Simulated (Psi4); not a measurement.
# OCS (carbonyl sulfide) at M06-2X/aug-pcseg-0

What is the vertical ionisation energy of OCS (carbonyl sulfide) at M06-2X/aug-pcseg-0? 

The results are computed with Psi4 1.11.

### 1 The structure to begin with

The species is OCS (3 atoms), meant as a singlet with charge 0. As SMILES, `O=C=S`. The shape is that of a PBE0-D4/def2-TZVP optimisation.

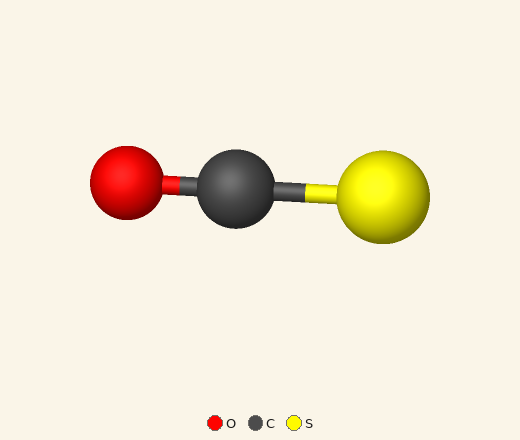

Viewed from a chosen angle; oxygen red, carbon dark grey, sulfur yellow.

### 2 A single-point energy at M06-2X/aug-pcseg-0

The input, input.inp:

```
memory 1600 mb

molecule m {
  0 1
  O      0.921990     0.684410     0.582150
  C      0.096740     0.071800     0.061080
  S     -1.018720    -0.756210    -0.643230
  units angstrom
  symmetry c1
}

set basis aug-pcseg-0
set puream true
set scf_type pk
set dft_radial_points 99
set dft_spherical_points 590

e = energy('m06-2x')
```

The run is started by

```sh
$ psi4 -n 1 input.inp input.out
```

input.out:

```text
[...]
  Running in c1 symmetry.
[...]
  Nuclear repulsion =   79.654995893813862
[...]
  Multiplicity = 1
[...]
  Nalpha       = 15
  Nbeta        = 15
[...]
    Number of basis functions: 43
[...]
   @RKS iter   1:  -510.59302303815747   -1.75981e-01   1.02954e-02 DIIS/ADIIS
[...]
   @RKS iter   8:  -510.66893007459316   -1.35968e-08   5.28965e-07 DIIS
[...]
    Orbital Energies [Eh]
    ---------------------
    Doubly Occupied:
       1A    -89.940995     2A    -19.770131     3A    -10.758136
       4A     -8.221232     5A     -6.262341     6A     -6.254411
       7A     -6.254411     8A     -1.333400     9A     -0.962491
      10A     -0.650894    11A     -0.595739    12A     -0.595739
      13A     -0.545629    14A     -0.378868    15A     -0.378868
[...]
  @RKS Final Energy:  -510.66893007459316
   => Energetics <=
    Nuclear Repulsion Energy =             79.6549958938138616
    One-Electron Energy =                -859.4873163777266427
    Two-Electron Energy =                 287.9844328403165150
    DFT Exchange-Correlation Energy =     -18.8210424309968758
    Empirical Dispersion Energy =           0.0000000000000000
    VV10 Nonlocal Energy =                  0.0000000000000000
    Total Energy =                       -510.6689300745931632
[...]
 Multipole Moments:
 ------------------------------------------------------------------------------------
     Multipole            Electronic (a.u.)      Nuclear  (a.u.)        Total (a.u.)
 ------------------------------------------------------------------------------------
 L = 1.  Multiply by 2.5417464519 to convert [e a0] to [Debye]
 Dipole X            :         -0.0000024            0.0000003           -0.0000022
 Dipole Y            :          0.0000007           -0.0000001            0.0000006
 Dipole Z            :         -0.2567570           -0.0192484           -0.2760055
 Magnitude           :                                                    0.2760055
[...]
```

It took 3.9 s on 1 thread of Intel Xeon 6975P-C (Granite Rapids), shared host; peak memory 0.69 GiB.

### 3 The doublet cation at the same level

The input, calc.dat:

```
memory 1.6 GB

molecule system {
  1 2
  O      0.921990     0.684410     0.582150
  C      0.096740     0.071800     0.061080
  S     -1.018720    -0.756210    -0.643230
  symmetry c1
}

set basis aug-pcseg-0
set reference uks
set puream true
set scf_type pk
set dft_radial_points 99
set dft_spherical_points 590
set maxiter 100

energy_value = energy('m06-2x')
```

The run is started by

```sh
$ psi4 -n 1 calc.dat calc.out
```

calc.out:

```text
[...]
  Running in c1 symmetry.
[...]
  Nuclear repulsion =   79.654995893813862
[...]
  Multiplicity = 2
[...]
  Nalpha       = 15
  Nbeta        = 14
[...]
    Number of basis functions: 43
[...]
   @UKS iter   1:  -510.14465971094870    2.72383e-01   9.70347e-03 ADIIS/DIIS
[...]
   @UKS iter  10:  -510.23298691649848   -8.65622e-08   8.12842e-07 DIIS
[...]
   @S^2 Observed:                7.668708282E-01
[...]
    Orbital Energies [Eh]
    ---------------------
    Alpha Occupied:
       1A    -90.297544     2A    -20.088629     3A    -11.047939
       4A     -8.572404     5A     -6.618618     6A     -6.610931
       7A     -6.601861     8A     -1.636376     9A     -1.294513
      10A     -0.942458    11A     -0.896212    12A     -0.882518
      13A     -0.858045    14A     -0.716714    15A     -0.685648
    Alpha Virtual:
      16A     -0.301943    17A     -0.289490    18A     -0.212961
      19A     -0.156952    20A     -0.113634    21A     -0.108982
      22A     -0.105862    23A     -0.058204    24A     -0.054409
      25A     -0.053901    26A      0.012837    27A      0.091008
[...]
  @UKS Final Energy:  -510.23298691649848
   => Energetics <=
    Nuclear Repulsion Energy =             79.6549958938138616
    One-Electron Energy =                -849.9670976609423860
    Two-Electron Energy =                 278.7220582955237091
    DFT Exchange-Correlation Energy =     -18.6429434448936675
    Empirical Dispersion Energy =           0.0000000000000000
    VV10 Nonlocal Energy =                  0.0000000000000000
    Total Energy =                       -510.2329869164984757
  UHF NO Occupations:
  HONO-2 :   13  A 1.9993287
  HONO-1 :   14  A 1.9925747
[...]
 Multipole Moments:
 ------------------------------------------------------------------------------------
     Multipole            Electronic (a.u.)      Nuclear  (a.u.)        Total (a.u.)
 ------------------------------------------------------------------------------------
 L = 1.  Multiply by 2.5417464519 to convert [e a0] to [Debye]
 Dipole X            :          0.0000002            0.0000003            0.0000005
 Dipole Y            :         -0.0000011           -0.0000001           -0.0000012
 Dipole Z            :         -0.5945021           -0.0192484           -0.6137505
 Magnitude           :                                                    0.6137505
[...]
```

It took 5.7 s on 1 thread of Intel Xeon 6975P-C (Granite Rapids), shared host; peak memory 0.69 GiB.

### 4 Outcome

Level: M06-2X/aug-pcseg-0.

| quantity | value |
| --- | --- |
| singlet OCS: total energy | -510.66893 Eh |
| singlet OCS: dipole moment | 0.70 D |
| singlet OCS: HOMO energy | -10.31 eV |
| singlet OCS: LUMO energy | -0.31 eV |
| singlet OCS: HOMO–LUMO gap | 10.00 eV |
| doublet cation: total energy | -510.23299 Eh |
| doublet cation: HOMO energy (highest over α and β) | -18.10 eV |
| doublet cation: LUMO energy (lowest over α and β) | -13.37 eV |
| doublet cation: ⟨S²⟩ | 0.767 |
| vertical ionisation energy (to the doublet cation) | 11.863 eV |

What this shows: Removing an electron at fixed nuclei costs 11.86 eV (274 kcal/mol). −ε(HOMO) before ionisation, 10.31 eV, is 1.55 eV below this ionisation energy.
